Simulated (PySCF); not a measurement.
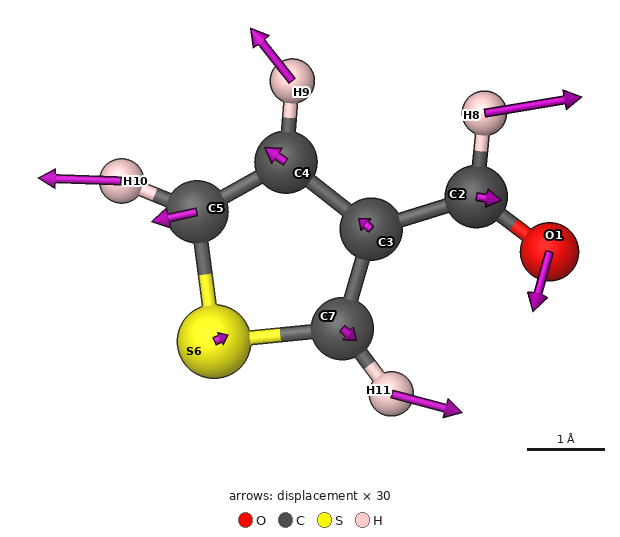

This is a relaxation of C5H4OS. The starting structure is drawn; purple arrows show the displacements, magnified 30 times. The two geometries are superimposed by the best rigid fit.

Style: ball-and-stick. Shown face on.

The start comes from GFN2-xTB.

The calculation used PySCF 2.14.0, density-fitted response routines, PBE0-D3(BJ)/def2-SVP geometry optimisation, gas phase. 

Q: Atoms of which element are displaced furthest, and by how much?

A: Hydrogen: up to 0.044 Å, against 0.028 Å for oxygen.

Q: What happened in the run?

A: The energy falls by 3.53 kJ/mol in 4 geometry steps. The largest force component goes from 0.6 to 0.016 eV/Å. H8 moves most after the best rigid fit: 0.044 Å. By element the largest moves are H 0.044 Å, O 0.028 Å, C 0.021 Å, S 0.007 Å. Some distances before and after: C5–H10 1.072 → 1.089 Å, C4–H9 1.075 → 1.091 Å, C4–C5 1.352 → 1.367 Å, C2–C3 1.457 → 1.471 Å.

Run time: the PBE0-D3(BJ)/def2-SVP geometry optimisation behind this (11 atoms in its input) took 23 s on one thread (processor not recorded).
